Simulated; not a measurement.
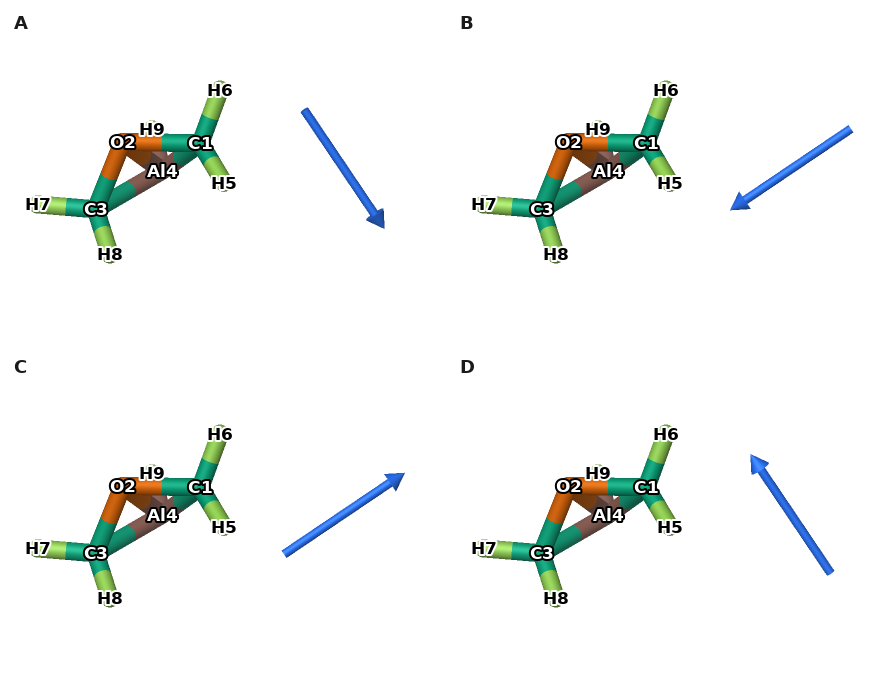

The same molecule four times, each with an arrow. The computed structure is the end point of a PBE-D4/def2-SVP optimisation. No frequency run is at hand to confirm it as a minimum. Properties computed with RKS PBE-D4/def2-SVP.

### Which arrow points along the dipole moment, from the negative to the positive end?

A. The dipole moment is 1.10 D; it points from the side of O2 to the side of H5, H8 (the outermost atoms at the two ends).

The run behind this (9 atoms in its input) took 16 s (wall time) on 2 threads of Arm Neoverse V2. The host was shared with other jobs. The program was a development build.
